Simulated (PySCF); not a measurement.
**H$_{3}$O (charge +1): single-point calculation**

System: H$_{3}$O, charge +1.
Method: SVWN5/aug-cc-pVTZ, RKS (PySCF 2.14.0).

The geometry comes from this level: GFN2-xTB.

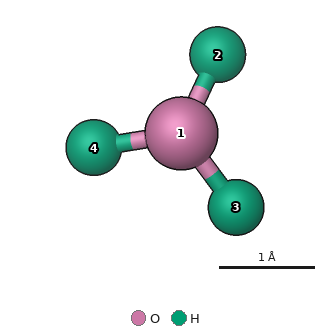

Figure 1. The structure as given in the input (ball-and-stick view, seen on its broad side; atoms are numbered from 1 in the order of the input). Bond lengths as drawn: H–O 0.98 Å.

The input (job.py)
```python
from pyscf import gto, dft

mol = gto.M(
    atom='O 0.196050 -0.061020 -0.056900; H 0.214230 0.919440 0.016470; H -0.413410 -0.366620 -0.765680; H 0.003130 -0.491800 0.806120',
    max_memory=1860,
    charge=1,
    spin=0,
    basis='aug-cc-pvtz',
    verbose=3,
)

mf = dft.RKS(mol, xc='svwn')
mf.conv_tol = 1e-10
mf.grids.level = 5
mf.kernel()
if not mf.converged:
    mf = mf.newton().run(mf.mo_coeff, mf.mo_occ)

e_tot = mf.e_tot
print('E = %.10f Eh' % e_tot)
```

Hardware: 1 thread of Arm Neoverse V1, 24 GiB of memory available, shared host.

Run as:
```bash
OMP_NUM_THREADS=1 python job.py
```

The program's output
```
converged SCF energy = -76.1732747661396
E = -76.1732747661 Eh
```

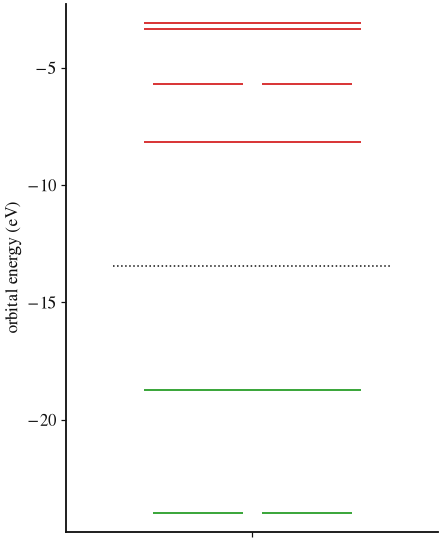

Figure 2. Orbital energies near the frontier; the dotted line parts filled from empty levels, and levels within 0.02 eV of each other stand side by side. Highest filled −18.75 eV, lowest empty −8.18 eV, 10.57 eV apart.

Summary

| quantity | value |
| --- | --- |
| outcome | converged |
| total energy | −76.173275 hartree |
| basis functions | 115 |
| HOMO | −18.75 eV |
| LUMO | −8.18 eV |
| wall time | 6 s |
| peak memory | 0.4 GiB |

Remarks

Further notes kept with the run: dipole of an ion depends on the origin.
